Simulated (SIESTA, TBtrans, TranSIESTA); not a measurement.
# Transport through Pt chain with one H atom in line (relaxed at zero bias, lead layers held), part 2 of 5

Aim: the current through Pt chain with one H atom in line (relaxed at zero bias, lead layers held) as the bias grows, with the potential solved under bias. The current runs along the third cell vector; the first and last atoms are layers of the leads.

SIESTA 5.4.2, TranSIESTA 5.4.2 and TBtrans 5.4.2; PBE, numerical atomic orbitals (SZP), PseudoDojo norm-conserving files converted to PSML; Green functions with half-infinite leads (the session's first sound run).

So far. Step 2 (Relaxing the channel): The path lists 4 of the run's 5 geometries; the energy of the last one is missing from the table. From the first geometry to the last the energy changes by -0.531 eV. Step 3 (One principal layer of the lead): SIESTA lists orbital radii in bohr. The longest on the lead's atoms, 6.39 bohr, is 3.38 Å, so two such orbitals overlap up to 6.77 Å; the nearest atoms of layers two apart are 12.00 Å apart.

## Step 4: The junction at zero bias, case first run

This step: PBE, numerical atomic orbitals (SZP), PseudoDojo norm-conserving files converted to PSML; open system by non-equilibrium Green functions (TranSIESTA 5.4.2).

System of this step: Pt chain with one H atom in line as built, then relaxed. The cell holds 13 atoms: 12 Pt and 1 H. Its edges and angles: a = 9.000 Å, b = 9.000 Å, c = 29.306 Å, α = 90.0°, β = 90.0°, γ = 90.0°. Regions: left electrode layer, 4 atoms (4 Pt); scattering region, 5 atoms (4 Pt and 1 H); right electrode layer, 4 atoms (4 Pt). Vacuum lies along a and b. The structure's axis is c.

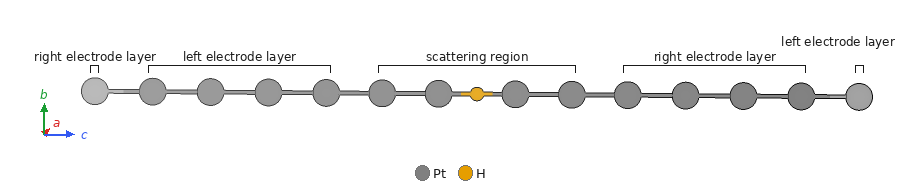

The cell of this step (platinum grey, hydrogen orange). Some periodic images of atoms are drawn too.

The scattering region is made self-consistent with the leads attached; the density comes from a contour in the complex plane, and the charge is free to flow in or out.

DEV.fdf reads:

```
SystemLabel DEV
NumberOfAtoms 13
NumberOfSpecies 2
%block ChemicalSpeciesLabel
  1 78 Pt
  2 1 H
%endblock ChemicalSpeciesLabel
LatticeConstant 1.0 Ang
%block LatticeVectors
  9.000000 0.000000 0.000000
  0.000000 9.000000 0.000000
  0.000000 0.000000 29.305600
%endblock LatticeVectors
AtomicCoordinatesFormat Ang
%block AtomicCoordinatesAndAtomicSpecies
  4.500000 4.500000 1.200000 1
  4.500000 4.500000 3.600000 1
  4.500000 4.500000 6.000000 1
  4.500000 4.500000 8.400000 1
  4.500000 4.500000 10.718993 1
  4.500000 4.500000 13.060435 1
  4.500000 4.500000 14.652799 2
  4.500000 4.500000 16.245163 1
  4.500000 4.500000 18.586605 1
  4.500000 4.500000 20.905600 1
  4.500000 4.500000 23.305600 1
  4.500000 4.500000 25.705600 1
  4.500000 4.500000 28.105600 1
%endblock AtomicCoordinatesAndAtomicSpecies
XC.Functional GGA
XC.Authors PBE
PAO.BasisSize SZP
PAO.EnergyShift 0.01 Ry
PAO.SplitNorm 0.15
Mesh.Cutoff 300 Ry
ElectronicTemperature 300 K
Spin non-polarized
MaxSCFIterations 200
SCF.MustConverge true
SCF.DM.Tolerance 0.002
SCF.H.Tolerance 0.03 eV
TS.SCF.DM.Tolerance 0.0001
TS.SCF.H.Tolerance 2.205e-04 Ry
SCF.Mixer.Method Pulay
SCF.Mixer.Weight 0.1
SCF.Mixer.History 10
WriteMullikenPop 1
%block kgrid.MonkhorstPack
  1 0 0 0.0
  0 1 0 0.0
  0 0 6 0.0
%endblock kgrid.MonkhorstPack
%block TS.Elecs
  Left
  Right
%endblock TS.Elecs
%block TS.Elec.Left
  HS ELEC.TSHS
  DM-init bulk
  chemical-potential Left
  semi-inf-direction -A3
  electrode-position 1
  bulk true
  Eta 0.0001 eV
  Out-of-core true
  tbt.Out-of-core false
%endblock TS.Elec.Left
%block TS.Elec.Right
  HS ELEC.TSHS
  DM-init bulk
  chemical-potential Right
  semi-inf-direction +A3
  electrode-position end -1
  bulk true
  Eta 0.0001 eV
  Out-of-core true
  tbt.Out-of-core false
%endblock TS.Elec.Right
%block TS.ChemPots
  Left
  Right
%endblock TS.ChemPots
%block TS.ChemPot.Left
  mu V/2
  contour.eq
    begin
      C-Left
      T-Left
    end
%endblock TS.ChemPot.Left
%block TS.Contour.C-Left
  part circle
  from -120.0 eV + V/2 to -10 kT + V/2
  points 40
  method g-legendre
%endblock TS.Contour.C-Left
%block TS.Contour.T-Left
  part tail
  from prev to inf
  points 10
  method g-fermi
%endblock TS.Contour.T-Left
%block TS.ChemPot.Right
  mu -V/2
  contour.eq
    begin
      C-Right
      T-Right
    end
%endblock TS.ChemPot.Right
%block TS.Contour.C-Right
  part circle
  from -120.0 eV - V/2 to -10 kT - V/2
  points 40
  method g-legendre
%endblock TS.Contour.C-Right
%block TS.Contour.T-Right
  part tail
  from prev to inf
  points 10
  method g-fermi
%endblock TS.Contour.T-Right
TS.Elecs.Neglect.Principal true
TS.Contours.Eq.Pole 2.5 eV
%block TS.Contours.nEq
  neq
%endblock TS.Contours.nEq
%block TS.Contour.nEq.neq
  part line
  from -|V|/2 - 5 kT to |V|/2 + 5 kT
  delta 0.02 eV
  method mid-rule
%endblock TS.Contour.nEq.neq
SaveElectrostaticPotential true
DM.UseSaveDM true
SolutionMethod transiesta
TS.Voltage 0 eV
TS.SCF.dQ.Converge false
TS.Contours.nEq.Eta 0.005 eV
```

Command:

```sh
$ OMP_NUM_THREADS=1 mpirun -n 4 siesta DEV.fdf > main.scf0.out
```

What it wrote:

```text
[set-up: chosen lines alone; mixer, timer, moment and ruler lines and repeats of a warning are left out throughout]
                           *  WELCOME TO SIESTA  *
reinit: Reading from file DEV.fdf
reinit: System Label: DEV
Semicore shell(s) with  8 electrons included in the valence for Pt
# WARNING: This information might be incomplete!
siesta: System type = chain
initatomlists: Number of atoms, orbitals, and projectors:     13   160   389
redata: Spin configuration                          = none
redata: Mesh Cutoff                                 =   300.0000 Ry
redata: Max. number of SCF Iter                     =      200
Total number of electrons:   217.000000
siesta: k-grid: Number of k-points = 4
ts: Voltage                                         =    0.0000 Volts
ts: Electronic temperature                          =  300.000000 K
ts: Solution method                                 =    BTD
ts:           >> Electrodes <<
ts: >> Left
ts:   Semi-infinite direction for electrode         = negative wrt. E3
ts:   Chemical shift                                =    0.000000 eV
ts:   Electronic temperature                        =  300.000000 K
ts:   Bulk H, S in electrode region                 =    T
ts: >> Right
ts:   Semi-infinite direction for electrode         = positive wrt. E3
ts:   Chemical shift                                =    0.000000 eV
ts:   Electronic temperature                        =  300.000000 K
ts:   Bulk H, S in electrode region                 =    T
ts:            >> Residual contour <<
ts:    Number of poles                              =   16
ts:          >> Equilibrium contour <<
 Left principal cell is perfect!
 Right principal cell is perfect!
Attempting to read DM, EDM from TSDE file... Failed...
Attempting to read DM from file... Failed...
transiesta: Initialization run using siesta
InitMesh: MESH = 96 x 96 x 320 = 2949120
InitMesh: Mesh cutoff (required, used) =   300.000   314.456 Ry
[...]
iscf     Eharris(eV)        E_KS(eV)     FreeEng(eV)     dDmax    Ef(eV) dHmax(eV)
   scf:    1   -42503.288881   -42569.813769   -42569.850056  0.678622 -1.329745 14.343706
   scf:    2   -42499.982846   -42558.940668   -42559.025859  0.401342 -1.706822 38.089393
   scf:    3   -42587.825775   -42575.497834   -42575.553168  0.081097 -1.819836 25.634246
   scf:    4   -42555.628448   -42568.713392   -42568.795234  0.206384 -2.645072 33.105593
   scf:    5   -42505.253297   -42543.382774   -42543.519761  0.286690 -3.873259 45.227149
   scf:    6   -42580.108452   -42594.660492   -42594.725225  0.372558 -4.276838  4.585337
   scf:    7   -42596.337610   -42595.814039   -42595.865475  0.062496 -4.696535  2.629550
   scf:    8   -42595.949280   -42595.891474   -42595.942552  0.012987 -4.676065  1.908220
   scf:    9   -42595.982598   -42595.962772   -42596.013266  0.020995 -4.637624  0.516751
   scf:   10   -42595.952461   -42595.971195   -42596.021862  0.010869 -4.630778  0.460956
   scf:   11   -42595.966645   -42595.971013   -42596.021593  0.004911 -4.635758  0.548582
   scf:   12   -42595.973996   -42595.973825   -42596.024645  0.005284 -4.634753  0.465372
   scf:   13   -42595.980230   -42595.978274   -42596.029415  0.004421 -4.622664  0.290903
   scf:   14   -42595.961200   -42595.975548   -42596.027140  0.008979 -4.623404  0.412640
   scf:   15   -42595.948335   -42595.963763   -42596.015752  0.006331 -4.615928  0.772129
   scf:   16   -42595.981865   -42595.980208   -42596.031725  0.008988 -4.611121  0.026371
   scf:   17   -42595.980229   -42595.980226   -42596.031752  0.001228 -4.609523  0.008259
SCF Convergence by DM+H criterion
max |DM_out - DM_in|         :     0.0012277237
max |H_out - H_in|      (eV) :     0.0082592221
SCF cycle converged after 17 iterations
[...]
*  WELCOME TO TRANSIESTA  *
[...]
transiesta: Initializing bulk DM in electrodes.
[...]
transiesta: Charge distribution, target =    217.00000
Total charge                  [Q]  :    216.98484
Device                        [D]  :     72.14678
Left                          [E1] :    71.26786
Left                 / device [C1] :     0.78510
Right                         [E2] :    71.26786
Right                / device [C2] :     0.78510
Other                         [O]  :      0.73214
Excess charge                [dQ]  : -1.51584E-02
ts-q:         D        E1        C1        E2        C2         dQ
ts-q:    72.335    71.268     0.833    71.268     0.833  0.268E+00
[...]
iscf     Eharris(eV)        E_KS(eV)     FreeEng(eV)     dDmax    Ef(eV) dHmax(eV)
ts-scf:    1   -52519.888696   -52510.842815   -52510.842815  0.183944 -4.609523  2.132544
ts-q:    71.512    71.268     0.825    71.268     0.825 -0.569E+00
ts-scf:    2   -52494.189437   -52504.010995   -52504.010995  0.080800 -4.609523  6.530266
ts-q:    72.372    71.268     0.814    71.268     0.814  0.267E+00
ts-scf:    3   -52511.937901   -52509.086632   -52509.086632  0.082243 -4.609523  1.695467
ts-q:    72.225    71.268     0.775    71.268     0.776  0.445E-01
ts-scf:    4   -52499.710530   -52504.446899   -52504.446899  0.031597 -4.609523  0.398202
ts-q:    72.214    71.268     0.775    71.268     0.775  0.321E-01
ts-scf:    5   -52504.116797   -52504.285491   -52504.285491  0.007495 -4.609523  0.153453
ts-q:    72.195    71.268     0.775    71.268     0.775  0.122E-01
ts-scf:    6   -52503.853882   -52504.071359   -52504.071359  0.005532 -4.609523  0.152730
ts-q:    72.235    71.268     0.774    71.268     0.774  0.503E-01
ts-scf:    7   -52503.744828   -52503.913215   -52503.913215  0.016348 -4.609523  0.399976
ts-q:    72.201    71.268     0.777    71.268     0.777  0.239E-01
ts-scf:    8   -52504.242898   -52504.081802   -52504.081802  0.007062 -4.609523  0.070871
ts-q:    72.204    71.268     0.776    71.268     0.776  0.239E-01
ts-scf:    9   -52503.833557   -52503.957878   -52503.957878  0.001530 -4.609523  0.032730
ts-q:    72.210    71.268     0.777    71.268     0.777  0.314E-01
ts-scf:   10   -52504.219816   -52504.088803   -52504.088803  0.000840 -4.609523  0.065365
ts-q:    72.196    71.268     0.776    71.268     0.776  0.168E-01
ts-scf:   11   -52503.852850   -52503.971569   -52503.971569  0.002338 -4.609523  0.095990
ts-q:    72.206    71.268     0.777    71.268     0.777  0.283E-01
ts-scf:   12   -52504.226484   -52504.098979   -52504.098979  0.001531 -4.609523  0.013449
ts-q:    72.205    71.268     0.777    71.268     0.777  0.262E-01
ts-scf:   13   -52504.044420   -52504.071743   -52504.071743  0.000275 -4.609523  0.005628
ts-q:    72.205    71.268     0.777    71.268     0.777  0.264E-01
ts-scf:   14   -52504.073528   -52504.072633   -52504.072633  0.000031 -4.609523  0.003651
ts-q:    72.205    71.268     0.777    71.268     0.777  0.266E-01
ts-scf:   15   -52504.074140   -52504.073382   -52504.073382  0.000058 -4.609523  0.000061
SCF Convergence by DM+H criterion
max |DM_out - DM_in|         :     0.0000575626
max |H_out - H_in|      (eV) :     0.0000611745
     Q(TS) - Q(dev)          :     0.0266374184
SCF cycle converged after 15 iterations
[...]
siesta: E_KS(eV) =           -42598.4725
[...]
Max    5.624409    constrained
[...]
Max    5.624409    constrained
[...]
transiesta: Charge distribution, target =    217.00000
Total charge                  [Q]  :    217.02664
Device                        [D]  :     72.20500
Left                          [E1] :    71.26786
Left                 / device [C1] :     0.77689
Right                         [E2] :    71.26786
Right                / device [C2] :     0.77689
Other                         [O]  :      0.73214
Excess charge                [dQ]  :  2.66374E-02
[...]
siesta: Final energy (eV):
siesta:  Band Struct. =   -7241.240765
siesta:       Kinetic =   12267.168352
siesta:       Hartree =   31170.036189
siesta:         Edftu =       0.000000
siesta:       Eso     =       0.000000
siesta:    Ext. field =       0.000000
siesta:         Exch. =   -7305.188351
siesta:         Corr. =    -455.501376
siesta:     Bulk bias =       0.000000
siesta:   Exch.-corr. =   -7760.689728
siesta:  Ion-electron =  -76288.806059
siesta:       Ion-ion =   -1986.181209
siesta:       Ekinion =       0.000000
siesta: D3 dispersion =       0.000000
siesta:         Total =  -42598.472453
ts:         E-dN  =       0.000000
ts:     Band Stru =   -2426.097512
ts:       Kinetic =    4104.423971
ts:      Ion-elec =  -78031.662606
ts:         Total =  -52504.073382
siesta:         Fermi =      -4.609523
siesta: Atomic forces (eV/Ang):
siesta:      1    0.000000    0.000000    0.012594
siesta:      2   -0.000000    0.000000   -0.000099
siesta:      3    0.000000    0.000000    0.373801
siesta:      4   -0.000000   -0.000000    3.921061
siesta:      5   -0.000000    0.000000   -5.624409
siesta:      6    0.000000    0.000000   -0.819127
siesta:      7   -0.000000    0.000000    0.000009
siesta:      8   -0.000000   -0.000000    0.819133
siesta:      9    0.000000   -0.000000    5.624324
siesta:     10    0.000000    0.000000   -3.920977
siesta:     11   -0.000000   -0.000000   -0.373809
siesta:     12    0.000000    0.000000    0.000091
siesta:     13   -0.000000    0.000000   -0.012601
siesta: ----------------------------------------
siesta:    Tot   -0.000000    0.000000   -0.000008
[...]
WARNING: BASIS_ENTHALPY and BASIS_HARRIS_ENTHALPY files are deprecated. They will be removed in future releases.
[...]
Mulliken Atomic Populations:
Atom #   charge [q] valence [e]  Species
     1     0.000000   18.000000  Pt
     2    -0.000000   18.000000  Pt
     3    -0.002443   18.002443  Pt
     4    -0.019934   18.019934  Pt
     5     0.018203   17.981797  Pt
     6     0.266018   17.733982  Pt
     7    -0.550332    1.550332  H
     8     0.266022   17.733978  Pt
     9     0.018204   17.981796  Pt
    10    -0.019933   18.019933  Pt
    11    -0.002443   18.002443  Pt
    12     0.000000   18.000000  Pt
    13    -0.000000   18.000000  Pt
--------------------
 Total    -0.026637
[...]
dhscf: Vacuum level (max, mean) =    0.173055    0.116948 eV
[...]
Job completed
Job completed
```

The job ended after 32 s (4 MPI ranks of Arm Neoverse N1, shared host; peak memory 0.99 GiB).

Numbers from this step:

| Quantity | Value |
| --- | --- |
| orbitals | 160 |
| excess charge of the open region | 0.0266 e |

The open region is not held to a fixed charge; it ends 0.027 electron over neutrality, which is small. The largest force on an atom between the electrode layers and over 3 Å from them is 0.82 eV/Å.

## Step 5: T(E) at 0 V, case first run

This step: PBE, numerical atomic orbitals (SZP), PseudoDojo norm-conserving files converted to PSML; open system by non-equilibrium Green functions (TBtrans 5.4.2).

T(E) comes from the Green function of the saved Hamiltonian with both leads attached, energy by energy.

TBT.fdf reads:

```
TS.Voltage 0 eV
%block TBT.k
  1 0 0 0.0
  0 1 0 0.0
  0 0 1 0.0
%endblock TBT.k
%block TBT.Contour.line
  from -2.0125 eV to 2.0125 eV
  delta 0.025 eV
  method mid-rule
%endblock TBT.Contour.line
TBT.T.Bulk true
TBT.DOS.Gf true
TBT.T.Eig 3
TBT.Elecs.Eta 0.0001 eV
TBT.DOS.A true
TBT.Current.Orb true
%include DEV.fdf
```

Command:

```sh
$ OMP_NUM_THREADS=1 mpirun -n 4 tbtrans TBT.fdf > main.tbt0.out
```

What it wrote:

```text
[set-up: chosen lines alone; mixer, timer, moment and ruler lines and repeats of a warning are left out throughout]
                           *  WELCOME TO TBtrans  *
reinit: Reading from file TBT.fdf
reinit: System Label: DEV
tbt: Number of transport k-points = 1
tbt: Electronic temperature (reference)             =  300.0000 K
tbt: No applied bias
tbt:           >> Electrodes <<
tbt: >> Left
tbt:   Chemical shift                               =    0.000000 eV
tbt:   Electronic temperature                       =  300.000000 K
tbt:   Electrode self-energy imaginary Eta          =  0.1000E-03 eV
tbt: >> Right
tbt:   Chemical shift                               =    0.000000 eV
tbt:   Electronic temperature                       =  300.000000 K
tbt:   Electrode self-energy imaginary Eta          =  0.1000E-03 eV
ts:              >> TBtrans contour <<
 Left principal cell is perfect!
 Right principal cell is perfect!
Region (5): [A]-device
  [ 5 -- 9 ]
  [ 1 -- 4 ]
  [ 5 -- 6 ]
  [ 10 -- 13 ]
  [ 8 -- 9 ]
Region (3): [TRI] device region
tbt: [memory] sum of electrode and sparse: 488.094 kB
tbt: Estimated file size of DEV.TBT.nc: 1.741 MB
[...]
Currents (ensure entire Fermi function window):
Left -> Right, V [V] / I [A]:  0.00000     V /  0.00000     A
Left -> Right, V [V] / P [W]:  0.00000     V /  0.00000     W
```

Run time: 2 s. Hardware: 4 MPI ranks; peak memory 0.18 GiB.

Numbers from this step:

| Item | Value |
| --- | --- |
| transmission at the Fermi level | 1.639 |
| open channels of the lead | 3.998 |
| conductance | 1.641 G₀ |
| thermopower | -0.05151 μV/K |

One spin. Table of transmission by energy, zero at the Fermi level:

| energy (eV) | transmission |
| --- | --- |
| -2.0000 | 1.09 |
| -1.7500 | 1.24 |
| -1.5000 | 1.36 |
| -1.2500 | 1.62 |
| -1.0000 | 1.65 |
| -0.7500 | 1.71 |
| -0.5000 | 1.75 |
| -0.2500 | 1.83 |
| 0.0000 | 1.64 |
| 0.2500 | 1.73 |
| 0.4000 | 2.23 |
| 0.5000 | 1.60 |
| 0.7500 | 1.53 |
| 1.0000 | 0.542 |
| 1.2500 | 0.555 |
| 1.5000 | 0.575 |
| 1.7500 | 0.597 |
| 2.0000 | 0.620 |

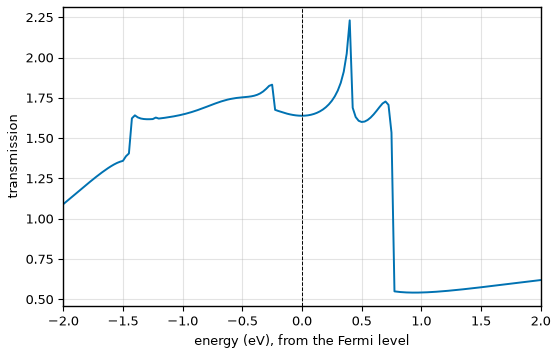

Transmission, plotted against energy.

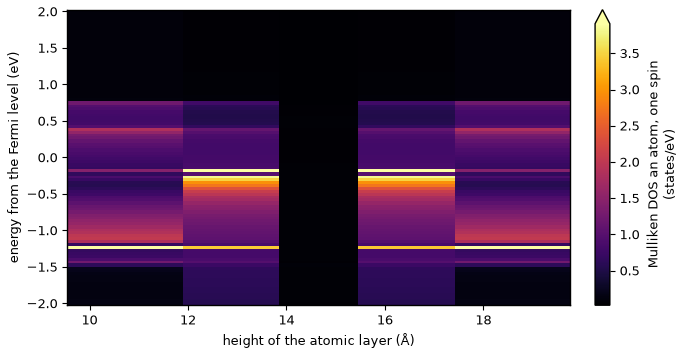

Mulliken DOS an atom, one spin over height of the atomic layer and energy from the Fermi level.

One spin. The open channels of the lead by energy, zero at the Fermi level:

| energy (eV) | open channels of the lead |
| --- | --- |
| -2.000 | 3.00 |
| -1.800 | 3.00 |
| -1.600 | 3.00 |
| -1.400 | 4.00 |
| -1.200 | 4.00 |
| -1.000 | 5.99 |
| -0.800 | 5.99 |
| -0.600 | 6.00 |
| -0.400 | 5.99 |
| -0.200 | 4.00 |
| 0.000 | 4.00 |
| 0.200 | 4.00 |
| 0.400 | 3.99 |
| 0.600 | 3.00 |
| 0.800 | 1.000 |
| 1.000 | 1.000 |
| 1.200 | 1.000 |
| 1.400 | 1.000 |
| 1.600 | 1.000 |
| 1.800 | 1.000 |
| 2.000 | 1.000 |

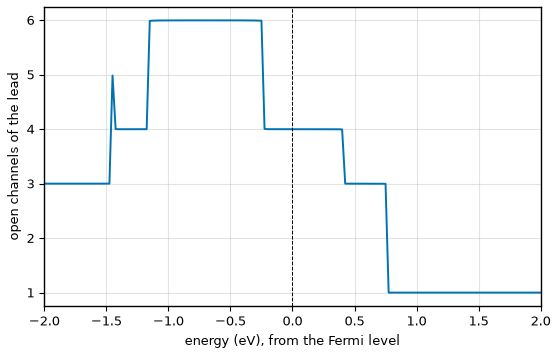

Open channels of the lead against energy.

The density of states, device has structure finer than the step of the table below, so its rows give means over 0.25 eV, whole bins alone (the curve runs from -2 to 2 eV). Peaks (eV: height): -1.225: 59.2, -0.175: 10.8.

One spin; device region. The density of states, device by energy, zero at the Fermi level; means over each step:

| energy (eV) | density of states, device (states/eV) |
| --- | --- |
| -1.75 | 1.54 |
| -1.50 | 2.79 |
| -1.25 | 9.16 |
| -1.00 | 5.92 |
| -0.75 | 5.42 |
| -0.50 | 5.69 |
| -0.25 | 6.86 |
| 0.00 | 3.32 |
| 0.25 | 4.24 |
| 0.50 | 3.52 |
| 0.75 | 1.98 |
| 1.00 | 0.327 |
| 1.25 | 0.304 |
| 1.50 | 0.293 |
| 1.75 | 0.289 |

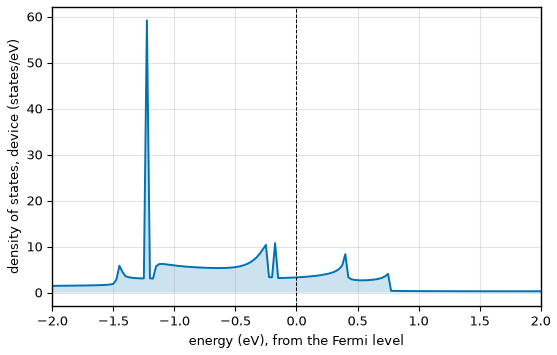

Density of states, device, plotted against energy.

The eigenchannel transmission by energy, zero at the Fermi level:

| energy (eV) | channel 1 | channel 2 | channel 3 |
| --- | --- | --- | --- |
| -2.000 | 0.726 | 0.182 | 0.182 |
| -1.800 | 0.742 | 0.236 | 0.236 |
| -1.600 | 0.757 | 0.285 | 0.285 |
| -1.400 | 0.991 | 0.319 | 0.319 |
| -1.200 | 0.946 | 0.337 | 0.337 |
| -1.000 | 0.944 | 0.341 | 0.341 |
| -0.800 | 0.949 | 0.336 | 0.336 |
| -0.600 | 0.946 | 0.328 | 0.328 |
| -0.400 | 0.922 | 0.323 | 0.323 |
| -0.200 | 0.882 | 0.325 | 0.325 |
| 0.000 | 0.846 | 0.339 | 0.339 |
| 0.200 | 0.835 | 0.369 | 0.369 |
| 0.400 | 1.000 | 0.426 | 0.426 |
| 0.600 | 0.591 | 0.528 | 0.528 |
| 0.800 | 0.547 | 2.7e-7 | 2.7e-7 |
| 1.000 | 0.542 | 1.8e-9 | 1.8e-9 |
| 1.200 | 0.551 | 2.7e-10 | 2.7e-10 |
| 1.400 | 0.566 | 8.2e-11 | 8.2e-11 |
| 1.600 | 0.584 | 3.7e-11 | 3.7e-11 |
| 1.800 | 0.602 | 2.1e-11 | 2.1e-11 |
| 2.000 | 0.620 | 1.5e-11 | 1.5e-11 |

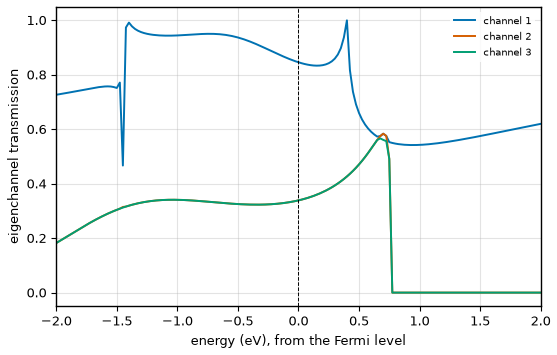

Eigenchannel transmission, plotted against energy.

The conductance is 1.64 G0. The largest eigenchannels at the Fermi level pass 0.85, 0.34 and 0.34; of T(E_F) = 1.64, 0.12 runs in channels that were not listed. By hand: With G0 = 2e²/h = 77.48 µS, G = 1.64 × 77.48 µS = 127 µS, a resistance of 7.86 kΩ.

(Part 2 of 5 ends here.)

[Logs are printed without paths, hosts, clocks, repeated set-up lines and the standing remarks that a program may print on its own settings, such as how far it seeks lower states.]

[Hosts, paths, dates, database ids (printed as entryN), source tags and the programs' standing remarks are cut or masked in the printed files.]

[The hand estimate by Mott's formula is printed only where it lies within 25 % of the full integral.]
